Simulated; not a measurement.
# Al3GaN4: properties of a relaxed candidate

The task, for Al3GaN4: get its elastic tensor and locate the band edges and the effective masses.

Program: an electronic-structure code. Level of theory: DFT PBE, scalar-relativistic, plane waves, PAW. These are calculated values, not measurements.

1 further run of the same task is left out (it didn't finish). Runs told in other sessions of the task aren't counted.

**1. The structure to begin with**

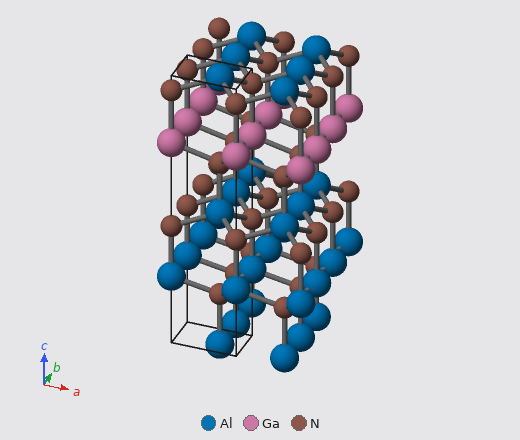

Start, viewed slightly off an axis; aluminium blue, gallium pink, nitrogen brown. 2×3×1 cells are drawn. Atoms on the faces are drawn again on the opposite ones.

Coordinates:

```
Al Ga N
1.0
     3.15128    0.00000    0.00000
    -1.57564    2.72909    0.00000
     0.00000    0.00000   10.16169
Al Ga N
3 1 4
Cartesian
  1.5756 0.9097 0.0225
  1.5756 0.9097 5.0273
  0.0000 0.0000 2.5268
  0.0000 0.0000 7.6151
  1.5756 0.9097 1.9350
  1.5756 0.9097 6.9390
  0.0000 0.0000 4.4381
  0.0000 0.0000 9.6027
```

The cell was relaxed beforehand at this level, from a generated guess; it is a trial structure. At a tolerance of 0.02 Å it has space group P3m1 (No. 156); it has 10.92 Å³/atom, an uncorrected energy of -1.13 eV/atom over the elements and, on its mesh, gap 3.17 eV.

**2. Elastic constants, atoms relaxed**

The input, input.yaml:

```yaml
crystal:
  lattice:
    - [3.1512230719, -2.89e-08, 0.0]
    - [-1.5756115109, 2.7290392477, 0.0]
    - [0.0, 0.0, 10.1624834374]
  atoms:
    - { symbol: Al, position: [0.6666666667, 0.3333333333, 0.002219625] }
    - { symbol: Al, position: [0.6666666667, 0.3333333333, 0.4947547196] }
    - { symbol: Al, position: [0.0, 0.0, 0.2486774988] }
    - { symbol: Ga, position: [0.0, 0.0, 0.7494355189] }
    - { symbol: "N", position: [0.6666666667, 0.3333333333, 0.1903892062] }
    - { symbol: "N", position: [0.6666666667, 0.3333333333, 0.6828367612] }
    - { symbol: "N", position: [0.0, 0.0, 0.4367261561] }
    - { symbol: "N", position: [0.0, 0.0, 0.9449605143] }
basis:
  ecutwfc: 420
kpoints:
  mp_grid: { grid: [12, 12, 4] }
hamiltonian:
  xc: pbe
scf:
  occupations: { method: fixed }
output:
  forces: true
  stress: true
  eigenvalues: true
  polarization: {}
elastic:
  mode: relaxed_ion
  stencil: two_point
```

Started as:

```sh
> dft run input.yaml --threads 4 --pin off --max-ram 8192MiB --backend cpu --events-out ev --progress --plain --runs-dir out
```

Standard output:

```text
Warning: RAYON_NUM_THREADS=4 ignored (pool sized by the plan → 4); use --threads N
Engine: dft, aarch64-unknown-linux-gnu
Pseudopotentials: kind: paw
Pseudopotential: Al, paw, valence charge 3, recommended cutoff 420 eV (normal), Al.paw
Pseudopotential: Ga, paw, valence charge 13, recommended cutoff 420 eV (normal), Ga.paw
Pseudopotential: N, paw, valence charge 5, recommended cutoff 420 eV (normal), N.paw
Functional definition: PBE
  parameter kappa = 0.804
  parameter beta = 0.06672455060314922
  exchange = pbe_x(kappa = kappa, mu = beta*pi^2/3)
  correlation = pbe_c(beta = beta)
Crystal: 8 atoms, lattice volume = 87.395 Å³
Basis set: ecut = 420 eV, 1677 PW (Γ), exchange–correlation on 48×48×144 points (8 copies of the dense FFT grid, shifted against one another)
Bands: 29, of which v1, the nominal top of the filled ones, is band 21 counted from 1 (20 counted from 0)
Symmetry: 6 space group operations
Space group: P3m1 (ITA 156), of the structure as read, at distance tolerance 4.4e-5 Å
k-points: 69 of 576 (time reversal used)
Non-local potential: Al, projectors of the file, l = 0: 2, l = 1: 2, l = 2: 1
Non-local potential: Ga, projectors of the file, l = 0: 2, l = 1: 2, l = 2: 3, l = 3: 1
Non-local potential: N, projectors of the file, l = 0: 2, l = 1: 2, l = 2: 1
PAW form: soft (Blöchl's): semilocal exchange-correlation on the pseudo side does not see the compensation charge
PAW one-centre angular grid: Al, 110 points (default); XC on 64 Gauss nodes
PAW one-centre angular grid: Ga, 590 points (default); XC on 64 Gauss nodes
PAW one-centre angular grid: N, 110 points (default); XC on 64 Gauss nodes
Initial density: superposition of atomic densities (neutral atoms: chi_scale 0, normalization atom), corrected by the library's trained network
Initial wavefunctions: pseudopotential atomic-orbital guess
Functional: x = pbe(κ = 0.804, μ = 0.2195149727645171), c = pbe(β = 0.06672455060314922)
SCF iter   1: F=—  HF=-6940.630691 eV  |F-HF|=—  |Δ(HF+E_count)|=         —  Δρ=1.43e-3  dr2=5.56e-3  ethr=1.77e-3  ⟨swp⟩=4.6  Hψ=7851  notcnv=0  defer=381
preconditioner: auto → Resta (q_TF=auto, 2.415 Å⁻¹)  ε∞=4.1  [insulator: Δε(μ)=3.225 eV  Ē_g=14.588 eV  n_scr=24 (ndim 8)  ℏωp=25.7 eV  f_vac=0.000  ε∞_Penn≈4.1]
SCF iter   2: F=—  HF=-6940.630139 eV  |F-HF|=—  |Δ(HF+E_count)|=   5.52e-4  Δρ=8.61e-4  dr2=1.03e-3  ethr=1.32e-5  ⟨swp⟩=2.2  Hψ=4075  notcnv=0  defer=414
SCF iter   3: F=—  HF=-6940.630066 eV  |F-HF|=—  |Δ(HF+E_count)|=   7.31e-5  Δρ=3.67e-4  dr2=2.41e-4  ethr=2.44e-6  ⟨swp⟩=2.5  Hψ=3028  notcnv=0  defer=414
SCF iter   4: F=—  HF=-6940.630032 eV  |F-HF|=—  |Δ(HF+E_count)|=   3.36e-5  Δρ=1.10e-4  dr2=1.09e-5  ethr=5.75e-7  ⟨swp⟩=2.0  Hψ=2703  notcnv=0  defer=404
SCF iter   5: F=—  HF=-6940.629981 eV  |F-HF|=—  |Δ(HF+E_count)|=   5.14e-5  Δρ=4.57e-5  dr2=1.79e-6  ethr=2.60e-8  ⟨swp⟩=2.0  Hψ=3198  notcnv=0  defer=284
SCF iter   6: F=—  HF=-6940.629982 eV  |F-HF|=—  |Δ(HF+E_count)|=   9.39e-7  Δρ=1.51e-5  dr2=1.61e-7  ethr=4.26e-9  ⟨swp⟩=2.0  Hψ=3171  notcnv=0  defer=253
SCF iter   7: F=—  HF=-6940.629982 eV  |F-HF|=—  |Δ(HF+E_count)|=   3.74e-8  Δρ=5.52e-6  dr2=2.14e-8  ethr=3.84e-10  ⟨swp⟩=2.0  Hψ=3189  notcnv=0  defer=253
SCF iter   8: F=—  HF=-6940.629982 eV  |F-HF|=—  |Δ(HF+E_count)|=   4.72e-9  Δρ=1.95e-6  dr2=3.02e-9  ethr=5.10e-11  ⟨swp⟩=2.0  Hψ=3211  notcnv=0  defer=253
SCF iter   9: F=—  HF=-6940.629982 eV  |F-HF|=—  |Δ(HF+E_count)|=  6.63e-10  Δρ=6.67e-7  dr2=3.09e-10  ethr=7.20e-12  ⟨swp⟩=2.0  Hψ=3189  notcnv=0  defer=253
SCF iter  10: F=—  HF=-6940.629982 eV  |F-HF|=—  |Δ(HF+E_count)|=  1.76e-10  Δρ=2.79e-7  dr2=6.53e-11  ethr=7.35e-13 (applied; sched 1.00e-12)  ⟨swp⟩=2.0  Hψ=3160  notcnv=0  defer=253
SCF iter  11: F=—  HF=-6940.629982 eV  |F-HF|=—  |Δ(HF+E_count)|=  4.55e-12  Δρ=9.61e-8  dr2=6.90e-12  ethr=1.56e-13 (applied; sched 1.00e-12)  ⟨swp⟩=2.2  Hψ=3222  notcnv=0  defer=253
SCF iter  12: F=—  HF=-6940.629982 eV  |F-HF|=—  |Δ(HF+E_count)|=  9.09e-13  Δρ=3.44e-8  dr2=9.84e-13  ethr=1.64e-14 (applied; sched 1.00e-12)  ⟨swp⟩=2.7  Hψ=3090  notcnv=0  defer=253
SCF iter  13: F=—  HF=-6940.629982 eV  |F-HF|=—  |Δ(HF+E_count)|=  1.82e-12  Δρ=1.45e-8  dr2=1.54e-13  ethr=2.34e-15 (applied; sched 1.00e-12)  ⟨swp⟩=2.0  Hψ=3192  notcnv=0  defer=253
SCF iter  14: F=-6940.629982 eV  HF=-6940.629982 eV  |F-HF|=1.82e-12  |Δ(HF+E_count)|=    0.00e0  Δρ=4.79e-9  dr2=2.24e-14  ethr=1.00e-12  ⟨swp⟩=10.9  Hψ=9789  notcnv=0
SCF 1 converged in 14 iterations: F = -6940.629982 eV  dr2 = 2.24e-14
relax step   1: F+E_penalty+E_count = -6940.62998175 eV  Δ(F+E_penalty+E_count) = +0.000e0 eV  max|allowed force component| = 7.810e-4 eV/Å  Δτ_max = 0.0000 Å  (14 SCF iters, accepted)
[... from here on, the SCF cycles and remarks between the steps are left out, and one step in 2 is shown ...]
relax step   2: F+E_penalty+E_count = -6940.62998177 eV  Δ(F+E_penalty+E_count) = -1.729e-8 eV  max|allowed force component| = 3.331e-4 eV/Å  Δτ_max = 0.0000 Å  (10 SCF iters, accepted)
relax step   4: F+E_penalty+E_count = -6940.62998178 eV  Δ(F+E_penalty+E_count) = -3.038e-10 eV  max|allowed force component| = 3.320e-5 eV/Å  Δτ_max = 0.0000 Å  (10 SCF iters, accepted)
relax step   2: F+E_penalty+E_count = -6940.62953921 eV  Δ(F+E_penalty+E_count) = -3.469e-5 eV  max|allowed force component| = 1.306e-2 eV/Å  Δτ_max = 0.0006 Å  (10 SCF iters, accepted)
relax step   4: F+E_penalty+E_count = -6940.62957074 eV  Δ(F+E_penalty+E_count) = -1.094e-7 eV  max|allowed force component| = 1.716e-3 eV/Å  Δτ_max = 0.0002 Å  (10 SCF iters, accepted)
relax step   6: F+E_penalty+E_count = -6940.62957086 eV  Δ(F+E_penalty+E_count) = -2.974e-10 eV  max|allowed force component| = 9.215e-5 eV/Å  Δτ_max = 0.0000 Å  (9 SCF iters, accepted)
relax step   1: F+E_penalty+E_count = -6940.62949703 eV  Δ(F+E_penalty+E_count) = +0.000e0 eV  max|allowed force component| = 2.014e-2 eV/Å  Δτ_max = 0.0000 Å  (13 SCF iters, accepted)
relax step   3: F+E_penalty+E_count = -6940.62956142 eV  Δ(F+E_penalty+E_count) = -3.061e-5 eV  max|allowed force component| = 2.771e-3 eV/Å  Δτ_max = 0.0007 Å  (10 SCF iters, accepted)
relax step   5: F+E_penalty+E_count = -6940.62956164 eV  Δ(F+E_penalty+E_count) = -1.163e-7 eV  max|allowed force component| = 1.272e-4 eV/Å  Δτ_max = 0.0001 Å  (9 SCF iters, accepted)
relax step   7: F+E_penalty+E_count = -6940.62956164 eV  Δ(F+E_penalty+E_count) = -2.356e-10 eV  max|allowed force component| = 1.402e-6 eV/Å  Δτ_max = 0.0000 Å  (11 SCF iters, accepted)
relax step   2: F+E_penalty+E_count = -6940.62960203 eV  Δ(F+E_penalty+E_count) = -3.506e-5 eV  max|allowed force component| = 1.701e-2 eV/Å  Δτ_max = 0.0003 Å  (10 SCF iters, accepted)
relax step   4: F+E_penalty+E_count = -6940.62964120 eV  Δ(F+E_penalty+E_count) = +4.602e-7 eV  max|allowed force component| = 2.816e-3 eV/Å  Δτ_max = 0.0003 Å  (9 SCF iters, rejected (line search))
relax step   6: F+E_penalty+E_count = -6940.62964185 eV  Δ(F+E_penalty+E_count) = -5.103e-9 eV  max|allowed force component| = 3.152e-5 eV/Å  Δτ_max = 0.0000 Å  (9 SCF iters, accepted)
relax step   2: F+E_penalty+E_count = -6940.62953638 eV  Δ(F+E_penalty+E_count) = -3.262e-5 eV  max|allowed force component| = 1.631e-2 eV/Å  Δτ_max = 0.0003 Å  (10 SCF iters, accepted)
relax step   4: F+E_penalty+E_count = -6940.62957287 eV  Δ(F+E_penalty+E_count) = +6.453e-7 eV  max|allowed force component| = 2.843e-3 eV/Å  Δτ_max = 0.0003 Å  (9 SCF iters, rejected (line search))
relax step   6: F+E_penalty+E_count = -6940.62957372 eV  Δ(F+E_penalty+E_count) = -4.619e-9 eV  max|allowed force component| = 1.491e-5 eV/Å  Δτ_max = 0.0000 Å  (8 SCF iters, accepted)
relax step   2: F+E_penalty+E_count = -6940.62986388 eV  Δ(F+E_penalty+E_count) = -7.939e-6 eV  max|allowed force component| = 8.464e-3 eV/Å  Δτ_max = 0.0004 Å  (9 SCF iters, accepted)
relax step   4: F+E_penalty+E_count = -6940.62987102 eV  Δ(F+E_penalty+E_count) = -3.358e-8 eV  max|allowed force component| = 4.019e-5 eV/Å  Δτ_max = 0.0001 Å  (8 SCF iters, accepted)
relax step   2: F+E_penalty+E_count = -6940.62986372 eV  Δ(F+E_penalty+E_count) = -7.924e-6 eV  max|allowed force component| = 8.388e-3 eV/Å  Δτ_max = 0.0004 Å  (9 SCF iters, accepted)
relax step   4: F+E_penalty+E_count = -6940.62987086 eV  Δ(F+E_penalty+E_count) = -3.315e-8 eV  max|allowed force component| = 4.047e-5 eV/Å  Δτ_max = 0.0001 Å  (8 SCF iters, accepted)
[... 11 lines left out ...]
SCF 45 converged in 10 iterations: F = -6940.629871 eV  dr2 = 4.54e-14
NSCF: frozen V_eff on 293 k-points
NSCF: frozen V_eff on 71 k-points
SCF converged after 10 iterations
Free energy (F): -6940.629982 eV
Harris-Foulkes:  -6940.629982 eV  (|F-HF|=9.09e-13)
Internal energy: -6940.629982 eV  (E = F + TS)
E sigma→0 (E₀):  -6940.629982 eV
Fermi energy:    7.718182 eV
--- Per-component energies (eV) ---
  E_band       = 18.749784
  E_kinetic    = 721.860084
  E_local      = -3817.503024  (includes V_loc(G=0)·N_el)
  E_nonlocal   = 639.995939
  E_hartree    = 1718.937252
  E_xc         = -433.286521
  E_vxc        = -456.715946  (∫ρ·V_xc dr)
  E_paw        = -3905.367882  (= ΣΔE_a)
  E_vpaw       = -506.762114  (= ΣTr[D̂ρ^β])
  E_aug_tail   = 0.000341  (compensation charges beyond the density's cutoff)
  E_ewald      = -1865.266170
  E_smearing   = -0.000000  (= −TS)
  E_closure    = 0.000000  (closes the sum)
  Σ components = -6940.629982   (vs F -6940.629982, Δ=0.00e0)
--- Forces (eV/Å), atoms counted from 1 ---
  atom   1  Al    -0.00000000    -0.00000000    -0.00003662
  atom   2  Al    -0.00000000    -0.00000000    -0.00002034
  atom   3  Al     0.00000000     0.00000000    -0.00002966
  atom   4  Ga     0.00000000     0.00000000    -0.00000314
  atom   5  N      0.00000000     0.00000000     0.00002349
  atom   6  N      0.00000000    -0.00000000     0.00000210
  atom   7  N     -0.00000000    -0.00000000     0.00002617
  atom   8  N     -0.00000000     0.00000000     0.00001135
  max |Σ_I F_I| component: 2.67e-5 eV/Å
--- Stress (GPa, compression-positive) ---
       -0.003469       0.000000       0.000000
        0.000000      -0.003469      -0.000000
        0.000000      -0.000000       0.004064
  P = ⅓ Tr σ = -0.0010 GPa (-0.010 kbar)
--- Band table (eV; the first three rows and the last of 69) ---
[... 4 lines left out ...]
--- Elastic constants: 3 strain directions × 2 members + reference (group order 6) ---
  dense FFT box of the reference and of every strained cell: 24×24×72
  strains applied: 11, 33, 23; error gains: componentwise 1.00 (the most a stress slope's error grows in a printed constant), spectral 1.41 (1 for all six strains in a standard setting)
  reference relaxed by the batch: 4 steps; max|allowed force component| 7.81e-4 eV/Å at the deck's positions, 3.32e-5 at the last accepted step, 3.33e-5 by the solve of record
  largest displacement 2.7e-5 Å; the constants are those of the deck's cell at these positions:
  atoms:
    - { symbol: Al, position: [0.6666666666666666, 0.33333333333333326, 0.0022218748165932704] }
    - { symbol: Al, position: [0.6666666666666666, 0.33333333333333326, 0.4947530136302578] }
    - { symbol: Al, position: [-2.7755650886659715e-17, -1.0269259822899973e-31, 0.24867718345337217] }
    - { symbol: Ga, position: [-2.775621064782379e-17, -9.003783550972546e-31, 0.7494328584440574] }
    - { symbol: N, position: [0.6666666666666666, 0.33333333333333326, 0.19039040800318224] }
    - { symbol: N, position: [0.6666666666666666, 0.33333333333333326, 0.6828377205413586] }
    - { symbol: N, position: [-2.775585876068852e-17, -4.032010506016837e-31, 0.4367249698688725] }
    - { symbol: N, position: [-2.7755227829838195e-17, 4.909557740856749e-31, 0.9449619713423062] }
  C = ∂σ_k/∂η_j (tension-positive GPa; Voigt order 11 22 33 23 13 12):
       359.984    123.779     92.187      1.096      0.000     -0.000
       123.779    359.984     92.187     -1.096     -0.000      0.000
        92.210     92.210    359.847     -0.000     -0.000     -0.000
         1.095     -1.095      0.000    103.423      0.000     -0.000
         0.000     -0.000      0.000      0.000    103.423      1.095
         0.000     -0.000     -0.000     -0.000      1.096    118.102
  reference stress σ⁰ (GPa):      0.003      0.003     -0.004      0.000     -0.000     -0.000
  C* (energy form; C + prestress term) asymmetry max|C*_kj − C*_jk| = 1.554e-2 GPa — a small one proves nothing (zero by symmetry where the batch's group is 432, −43m or m−3m); a large one is finite-difference/SCF noise where every solve meets its electron count
  moduli (Voigt/Reuss/Hill, GPa): K = 188.46/188.20/188.33   G = 116.43/115.01/115.72   E = 288.14   ν = 0.245
  mechanically stable: yes (min eigenvalue of sym C = 103.34 GPa)
  e, the proper piezoelectric tensor (elastic.mode: relaxed_ion; C/m²; rows x y z; Voigt order 11 22 33 23 13 12):
       0.00000   -0.00000    0.00000   -0.00000   -0.28628    0.02155
       0.02155   -0.02155   -0.00000   -0.28628   -0.00000   -0.00000
      -0.51794   -0.51794    1.19105   -0.00000   -0.00000    0.00000
  ±, each entry's uncertainty from the finite density of the strings (C/m²), an estimate: the size of the correction for it that the entry includes:
       0.00000    0.00000    0.00000    0.00000    0.00169    0.00053
       0.00053    0.00053    0.00000    0.00169    0.00000    0.00000
       0.00059    0.00059    0.00255    0.00000    0.00000    0.00000
  the group's symmetry takes up to 4.9e-5 C/m² out of the measured responses: error of the strings' finite density and of the mesh across them, as far as it breaks the symmetry (raise kpoints.mp_grid and any string_points); the largest step of a string from the reference is 0.005 rad
  strain η (Voigt 11):  stress-route row diagonal C_11 = 359.98 GPa, energy-path curvature d²(F+E_count+ΔE)/dδ²/Ω₀ = 360.13 GPa
         δ    σ_11 (GPa)             F (eV)   n_scf  n_hpsi   n_pw
    -2.000e-3      -0.7200       -6940.6295709      10  138321   1724   relax 7 steps, max|allowed force component| 1.58e-6 eV/Å
     2.000e-3       0.7200       -6940.6295616      10  138421   1732   relax 7 steps, max|allowed force component| 1.40e-6 eV/Å
  strain η (Voigt 33):  stress-route row diagonal C_33 = 359.85 GPa, energy-path curvature d²(F+E_count+ΔE)/dδ²/Ω₀ = 359.96 GPa
         δ    σ_33 (GPa)             F (eV)   n_scf  n_hpsi   n_pw
    -2.000e-3      -0.7244       -6940.6296419      10   32657   1724   relax 6 steps, max|allowed force component| 3.15e-5 eV/Å
     2.000e-3       0.7150       -6940.6295737      10   32697   1732   relax 6 steps, max|allowed force component| 1.49e-5 eV/Å
  strain η (Voigt 23):  stress-route row diagonal C_44 = 103.42 GPa, energy-path curvature d²(F+E_count+ΔE)/dδ²/Ω₀ = 103.59 GPa
         δ    σ_23 (GPa)             F (eV)   n_scf  n_hpsi   n_pw
    -2.000e-3      -0.2068       -6940.6298710      10  138328   1728   relax 4 steps, max|allowed force component| 4.02e-5 eV/Å
     2.000e-3       0.2069       -6940.6298709      10  138333   1728   relax 4 steps, max|allowed force component| 4.05e-5 eV/Å
--- Formal polarisation (Berry phase): one branch of a lattice of values; only differences between neighbouring runs are physical ---
  axis  mesh            electronic          ionic      p = total  spread (rad)  least overlap  resolved gap  δp at fixed H ≤   (phases in cycles; p mod 1; gap in eV; gap and δp judge the states as solved, not the mesh's step, its correction or the SCF's stop)
  b1    12×12×4        -0.66666667    10.66666667    10.00000000      0.090065         0.9432        3.1670           4.5e-6
  b2    12×12×4         0.66666667     5.33333333     6.00000000      0.090065         0.9432        3.1670           4.6e-6
  b3    12×12×4         0.45653171    23.25415872    23.71069044      0.033828         0.9577        3.1670           1.7e-6
  quantum along a1:   0.03605706 e/Å² =    57.769787 µC/cm²
  quantum along a2:   0.03605706 e/Å² =    57.769787 µC/cm²
  quantum along a3:   0.11628162 e/Å² =   186.303694 µC/cm²
  P = (  0.25239946,   0.18735800,   2.75711749) e/Å² = (  404.388509,   300.180613,  4417.389225) µC/cm²  (mod the quanta)
```

Wall time 8.8 min (4 threads of Arm Neoverse V2, shared host); peak memory 0.89 GiB.

Derived from the tensor and the density, 3.927 g/cm³, with v_l = √((B+4G/3)/ρ), v_t = √(G/ρ), v_m = [(2/v_t³+1/v_l³)/3]^(−1/3) and Θ = (ħ/k_B)·v_m·(6π²n/V)^(1/3):

| quantity | value |
| --- | --- |
| bulk modulus B | 188.3 GPa |
| shear modulus G | 115.7 GPa |
| B/G | 1.63 |
| universal anisotropy index | 0.06 |
| sound speeds v_l, v_t | 9340, 5428 m/s |
| Debye temperature Θ | 808 K |

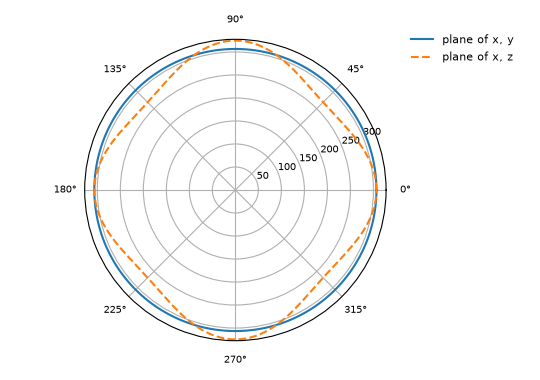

Young's modulus (GPa, as the radius) by direction in planes through the Cartesian axes; the angle runs from the first direction named to the second, and planes that repeat another are left out.

Proper relaxed-ion piezoelectric tensor e (C/m²; columns xx yy zz yz xz xy; signs follow the cell's orientation):

```
x    0.00  0.00  0.00  0.00 -0.29  0.02
y    0.02 -0.02  0.00 -0.29  0.00  0.00
z   -0.52 -0.52  1.19  0.00  0.00  0.00
```

Strain coefficients d = e·C⁻¹ (pC/N):

```
x    0.00  0.00  0.00  0.00 -2.77  0.21
y    0.10 -0.10  0.00 -2.77  0.00  0.00
z   -1.89 -1.89  4.28  0.00  0.00  0.00
```

**3. Band edges anywhere in the zone**

The input, input.yaml:

```yaml
crystal:
  lattice:
    - [3.1512759094, -2.89e-08, 0.0]
    - [-1.5756379297, 2.7290850063, 0.0]
    - [0.0, 0.0, 10.1616928]
  atoms:
    - { symbol: Al, position: [0.6666666667, 0.3333333333, 0.002211] }
    - { symbol: Al, position: [0.6666666667, 0.3333333333, 0.494728] }
    - { symbol: Al, position: [0.0, 0.0, 0.248656] }
    - { symbol: Ga, position: [0.0, 0.0, 0.749394] }
    - { symbol: "N", position: [0.6666666667, 0.3333333333, 0.19042] }
    - { symbol: "N", position: [0.6666666667, 0.3333333333, 0.682858] }
    - { symbol: "N", position: [0.0, 0.0, 0.436746] }
    - { symbol: "N", position: [0.0, 0.0, 0.944987] }
basis:
  ecutwfc: 420
kpoints:
  mp_grid: { grid: [12, 12, 4] }
  band_path: { path: [VBM, CBM], npoints: 2 }
hamiltonian:
  xc: pbe
scf:
  occupations: { method: gaussian, width: 0.02 }
output:
  forces: false
  stress: false
  eigenvalues: true
checkpoint:
  read: start.run
  write: ck
  compress: false
  write_wavefunctions: false
  write_every: 100000
```

Started as:

```sh
> dft run input.yaml --threads 4 --pin off --max-ram 8192MiB --backend cpu --events-out ev --progress --plain --runs-dir out
```

Standard output (excerpt; [...] marks lines left out):

```text
Warning: checkpoint.read: basis.xc_grid differs: saved 2, current 1 (points along each axis for each point of the dense box; where the key is left out runs that use forces, runs that use the stress, dielectric runs by a finite field, finite-displacement phonons, runs of [...]
Warning: RAYON_NUM_THREADS=4 ignored (pool sized by the plan → 4); use --threads N
[...]
[... 5 set-up lines as earlier in the session ...]
[...]
Crystal: 8 atoms, lattice volume = 87.392 Å³
Basis set: ecut = 420 eV, 1677 PW (Γ)
Bands: 29, of which v1, the nominal top of the filled ones, is band 21 counted from 1 (20 counted from 0)
[... 2 set-up lines as earlier in the session ...]
k-points: 69 of 576 (time reversal used)
[...]
SCF iter   1: F=—  HF=-6940.630004 eV  |F-HF|=—  |Δ(HF+E_count)|=         —  Δρ=8.01e-6  dr2=6.06e-8  ethr=4.68e-8  ⟨swp⟩=3.0  Hψ=15784  notcnv=0
[...]
SCF iter   6: F=-6940.630004 eV  HF=-6940.630004 eV  |F-HF|=2.73e-12  |Δ(HF+E_count)|=  6.37e-12  Δρ=3.75e-8  dr2=1.29e-12  ethr=1.00e-12  ⟨swp⟩=1.0  Hψ=4278  notcnv=0
[...]
NSCF: frozen V_eff on 34 k-points
NSCF: frozen V_eff on 34 k-points
NSCF: frozen V_eff on 18 k-points
NSCF: frozen V_eff on 4 k-points
NSCF: frozen V_eff on 4 k-points
NSCF: frozen V_eff on 4 k-points
NSCF: frozen V_eff on 4 k-points
NSCF: frozen V_eff on 4 k-points
NSCF: frozen V_eff on 3 k-points
SCF converged after 6 iterations
Free energy (F): -6940.630004 eV
[...]
E sigma→0 (E₀):  -6940.630004 eV
Fermi energy:    9.301926 eV
[...]
--- Band table (eV; the first three rows and the last of 69) ---
  k-point 0: bands = ["-7.6988", "-7.1125", "-6.7613", "-6.0027", "-5.4209", "-5.4209", "-5.1613", "-5.1613", "-4.6535", "1.3974", "3.8932", "4.4135", "6.5917", "6.5917", "6.8821", "6.8821", "7.0541", "7.0541", "7.5474", "7.7176", "7.7176", "10.8861", "12.9514", "13.4781", "13.7515", [...]
[...]
```

Wall time 6.3 s (4 threads of Arm Neoverse V2, shared host); peak memory 0.44 GiB.

start.run is the saved state of the run that this one goes on from.

[end of part 1 of 2]
